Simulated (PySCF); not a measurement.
**C₅H₂F₃O₃ (charge −1): excited-state calculation**

System: C₅H₂F₃O₃, charge −1, SMILES [O-]c1occc1OC(F)(F)F.
Method: TDDFT KT3/STO-3G, vertical, gas phase, core orbitals frozen in the response (PySCF 2.14.0).

The geometry comes from this level: GFN2-xTB. It belongs to a series of runs on one base structure; here: KT3/STO-3G; 25 states; damp 0.3; conv 1e-11.

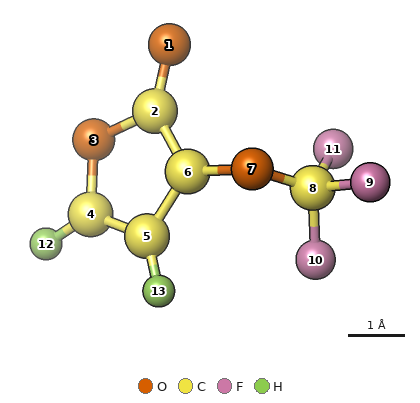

Figure 1. The structure as given in the input (ball-and-stick view, seen at a tilt; atoms are numbered from 1 in the order of the input). Bond lengths as drawn: C–C 1.35 to 1.41 Å, C–F 1.35 to 1.37 Å, C–H 1.07 Å and C–O 1.23 to 1.44 Å.

### Summary

```json
{"quantity": "outcome", "value": "converged"}
{"quantity": "total energy", "value": "−716.732216 hartree"}
{"quantity": "HOMO", "value": "4.97 eV"}
{"quantity": "LUMO", "value": "9.18 eV"}
{"quantity": "mean polarisability", "value": "35.53 a.u."}
{"quantity": "lowest singlet excitation", "value": "5.24 eV"}
{"quantity": "hardware", "value": "1 CPU thread, shared host"}
{"quantity": "wall time", "value": "25 s"}
{"quantity": "peak memory", "value": "0.39 GiB"}
```

### Remarks

Settings chosen away from the usual ones: KT3/STO-3G; 25 states; damp 0.3; conv 1e-11. The basis has no diffuse functions, and an anion's excited states can lie above the energy that detaches an electron; such roots aren't bound states. The highest filled orbital lies above zero: either the extra electron isn't bound at this level, or the self-interaction error of the functional lifts the level.

### Input
```
{"job": {"kind": "uv", "xc": "KT3", "basis": "STO-3G", "nstates": 25, "ntriplets": 2, "tda": false, "scf": {"damp": 0.3, "conv": 1e-11}}, "charge": -1, "multiplicity": 1}
O     -0.735935     2.520964    -0.144969
C     -0.944097     1.312687    -0.027477
O     -2.192361     0.768735    -0.334403
C     -2.147662    -0.582940    -0.112877
C     -0.924975    -0.956709     0.331789
C     -0.160438     0.230005     0.402199
O      1.209570     0.301909     0.848984
C      2.081768    -0.013800    -0.044438
F      3.332319     0.109164     0.458539
F      2.029152    -1.310253    -0.480824
F      2.089837     0.703444    -1.186879
H     -3.045074    -1.135569    -0.311649
H     -0.596493    -1.947150     0.584277
```

The first line tells a small driver script what to run in PySCF; the rest is the geometry in Å.

Launched with:
```bash
OMP_NUM_THREADS=1 python <driver script> task.json out
```

### Log
```
damping 0.30 in the first 6 cycles
final grid: 135224 points
cycle   1  E = -716.3192820209  dE =  2.741e+00  |g| = 1.106e+00  |ddm| = 5.529e+00
cycle   2  E = -716.1607284156  dE =  1.586e-01  |g| = 1.433e+00  |ddm| = 3.084e+00
cycle   3  E = -716.1987141418  dE = -3.799e-02  |g| = 1.095e+00  |ddm| = 3.460e+00
cycle   4  E = -713.3317381531  dE =  2.867e+00  |g| = 2.734e+00  |ddm| = 4.991e+00
cycle   5  E = -710.9893517367  dE =  2.342e+00  |g| = 2.734e+00  |ddm| = 8.785e+00
cycle   6  E = -678.8203112958  dE =  3.217e+01  |g| = 5.357e+00  |ddm| = 1.721e+01
cycle   7  E = -680.9836411212  dE = -2.163e+00  |g| = 3.538e+00  |ddm| = 2.043e+01
cycle   8  E = -655.2251547423  dE =  2.576e+01  |g| = 6.099e+00  |ddm| = 2.230e+01
cycle   9  E = -700.9888672071  dE = -4.576e+01  |g| = 5.424e+00  |ddm| = 1.250e+01
cycle  10  E = -695.8510071427  dE =  5.138e+00  |g| = 4.933e+00  |ddm| = 5.953e+00
cycle  11  E = -695.9746926881  dE = -1.237e-01  |g| = 5.108e+00  |ddm| = 5.911e-01
cycle  12  E = -696.1207028044  dE = -1.460e-01  |g| = 5.165e+00  |ddm| = 1.828e-01
cycle  13  E = -705.5881433267  dE = -9.467e+00  |g| = 4.690e+00  |ddm| = 6.520e+00
cycle  14  E = -700.9093423941  dE =  4.679e+00  |g| = 5.360e+00  |ddm| = 6.617e+00
cycle  15  E = -693.4435762903  dE =  7.466e+00  |g| = 5.507e+00  |ddm| = 3.770e+00
cycle  16  E = -673.4145314949  dE =  2.003e+01  |g| = 4.444e+00  |ddm| = 1.939e+01
cycle  17  E = -605.1669989964  dE =  6.825e+01  |g| = 7.815e+00  |ddm| = 2.265e+01
cycle  18  E = -706.4872996641  dE = -1.013e+02  |g| = 4.215e+00  |ddm| = 1.990e+01
cycle  19  E = -707.3782041090  dE = -8.909e-01  |g| = 3.972e+00  |ddm| = 8.110e+00
cycle  20  E = -714.8571271938  dE = -7.479e+00  |g| = 2.123e+00  |ddm| = 6.304e+00
cycle  21  E = -714.4803813573  dE =  3.767e-01  |g| = 2.185e+00  |ddm| = 3.771e+00
cycle  22  E = -716.4774906042  dE = -1.997e+00  |g| = 8.153e-01  |ddm| = 3.407e+00
cycle  23  E = -715.0630303490  dE =  1.414e+00  |g| = 2.262e+00  |ddm| = 2.911e+00
cycle  24  E = -716.0301425713  dE = -9.671e-01  |g| = 1.467e+00  |ddm| = 1.346e+00
cycle  25  E = -716.6575635841  dE = -6.274e-01  |g| = 5.026e-01  |ddm| = 1.812e+00
cycle  26  E = -716.7197450834  dE = -6.218e-02  |g| = 1.958e-01  |ddm| = 7.978e-01
cycle  27  E = -716.7211409420  dE = -1.396e-03  |g| = 1.761e-01  |ddm| = 5.015e-01
cycle  28  E = -716.7319843470  dE = -1.084e-02  |g| = 2.645e-02  |ddm| = 2.963e-01
cycle  29  E = -716.7321948764  dE = -2.105e-04  |g| = 7.863e-03  |ddm| = 4.778e-02
cycle  30  E = -716.7322142876  dE = -1.941e-05  |g| = 2.397e-03  |ddm| = 1.285e-02
cycle  31  E = -716.7322160102  dE = -1.723e-06  |g| = 7.330e-04  |ddm| = 4.366e-03
cycle  32  E = -716.7322162100  dE = -1.998e-07  |g| = 1.553e-04  |ddm| = 1.448e-03
cycle  33  E = -716.7322162176  dE = -7.607e-09  |g| = 5.573e-05  |ddm| = 3.053e-04
cycle  34  E = -716.7322162186  dE = -1.036e-09  |g| = 1.135e-05  |ddm| = 9.062e-05
cycle  35  E = -716.7322162186  dE =  4.138e-11  |g| = 1.569e-05  |ddm| = 3.454e-05
cycle  36  E = -716.7322162186  dE = -7.276e-11  |g| = 2.763e-06  |ddm| = 2.133e-05
cycle  37  E = -716.7322162186  dE = -3.183e-12  |g| = 6.007e-07  |ddm| = 4.772e-06
converged SCF energy = -716.7322162186

Static polarisability (au): isotropic 35.532, principal 13.608 42.401 50.587

Singlet excitations
state   eV       nm        f      main configurations
  1   5.2371    236.7   0.00123   H-1->L 0.98
  2   5.4265    228.5   0.08326   H->L 0.85
  3   5.8345    212.5   0.00550   H->L+1 0.84, H->L+2 0.12
  4   6.6367    186.8   0.01040   H-1->L+1 0.95
  5   7.1650    173.0   0.00401   H-1->L+2 0.95
  6   7.5363    164.5   0.01669   H->L+3 0.80, H->L+2 0.14
  7   7.7202    160.6   0.07643   H->L+2 0.45, H->L+3 0.18, H->L+4 0.12
  8   7.8249    158.4   0.01573   H->L+4 0.88
  9   8.4629    146.5   0.00382   H->L+5 0.95
 10   8.5072    145.7   0.01589   H-1->L+3 0.48, H-2->L 0.21, H-4->L 0.14
 11   8.5564    144.9   0.00421   H-1->L+3 0.45, H-3->L 0.33, H-4->L 0.14
 12   8.6755    142.9   0.03055   H-2->L 0.48, H-3->L 0.35
 13   8.7621    141.5   0.00229   H-1->L+4 0.98
 14   8.9510    138.5   0.00630   H-2->L+1 0.89
 15   9.1454    135.6   0.00045   H-5->L 0.96
 16   9.2608    133.9   0.00274   H-6->L 0.83, H->L+6 0.10
 17   9.4357    131.4   0.00064   H-7->L 0.72, H->L+6 0.24
 18   9.4661    131.0   0.00229   H->L+6 0.39, H-1->L+5 0.25, H-7->L 0.18
 19   9.4975    130.5   0.00646   H-1->L+5 0.61, H->L+6 0.15
 20   9.7787    126.8   0.00661   H-8->L 0.80
 21   9.8929    125.3   0.00489   H->L+7 0.91
 22   9.9540    124.6   0.01071   H-9->L 0.51, H-4->L+1 0.28
 23   9.9764    124.3   0.00458   H-9->L 0.34, H-4->L+1 0.30, H-3->L+1 0.16
 24   9.9942    124.1   0.04619   H-10->L 0.37, H-2->L+2 0.34
 25  10.0482    123.4   0.07019   H-4->L 0.34, H-1->L+6 0.16, H-3->L+1 0.11

Triplet excitations (Tamm-Dancoff, eV): 3.5452 4.9789
```

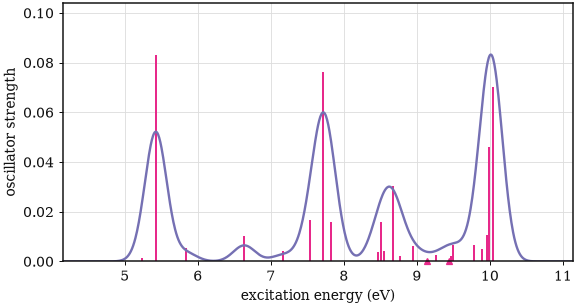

Figure 2. Computed excitations as sticks (degenerate states added up, dark ones marked on the axis), with a Gaussian envelope of 0.35 eV full width at half maximum, scaled to the tallest. Of the 25 states the lowest lies at 5.24 eV (f = 0.001); the strongest line is at 5.43 eV, or 228 nm (f = 0.083).

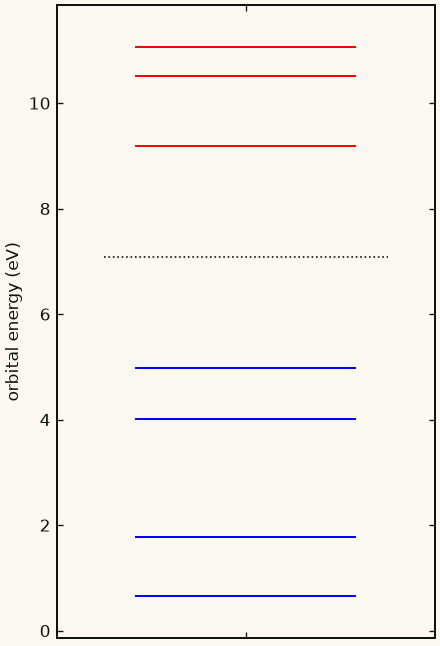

Figure 3. Orbital energies near the frontier; the dotted line parts filled from empty levels, and levels within 0.02 eV of each other stand side by side. Highest filled 4.97 eV, lowest empty 9.18 eV, 4.21 eV apart.

Hardware: one thread of Arm Neoverse V2. The machine was shared with other jobs.
